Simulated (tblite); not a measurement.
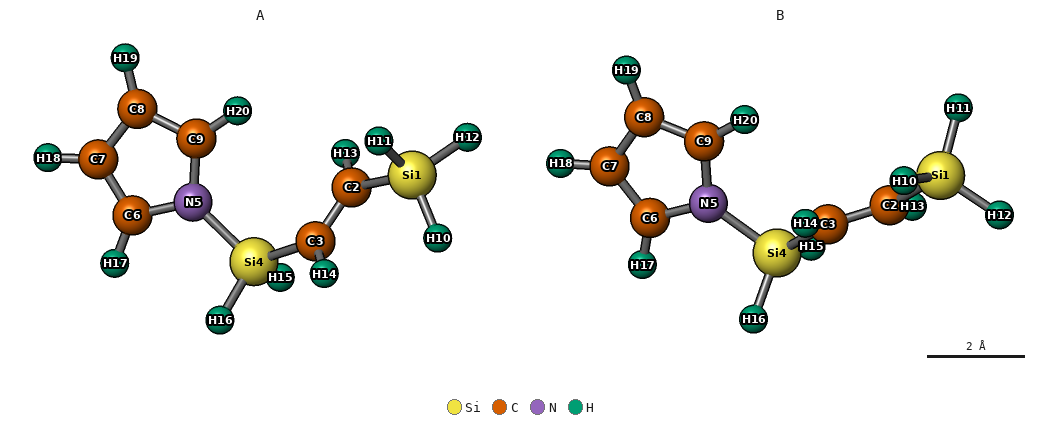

Two geometries of C$_{6}$H$_{11}$NSi$_{2}$, drawn at one scale. One is the start of a relaxation, the other its converged end. A ball-and-stick model, seen at a tilt.

Level of theory: GFN2-xTB geometry optimisation, gas phase in tblite. 

Which geometry has the lower energy?

Structure B is the relaxed one. Over 212 geometry steps the energy falls by 36.9 kJ/mol. H11 moves most after the best rigid fit: 1.91 Å. By element the largest moves are H 1.91 Å, C 0.53 Å, Si 0.30 Å, N 0.10 Å. Among the contacts that change: C3–Si4 1.824 → 1.880 Å, N5–C9 1.331 → 1.370 Å, C7–C8 1.379 → 1.416 Å, C8–C9 1.397 → 1.361 Å. Bond angles that change, for instance: C8–C9–H20 121.5° → 130.3°, C3–Si4–N5 115.1° → 106.4°, Si1–C2–C3 117.0° → 125.5°. Among other motions, torsion angles change about C3–Si4 by about 70°, Si1–C2 by about 30°. The run took 2.9 s on 1 thread of Intel(R) Xeon(R) Processor @ 2.70GHz, on a shared host.
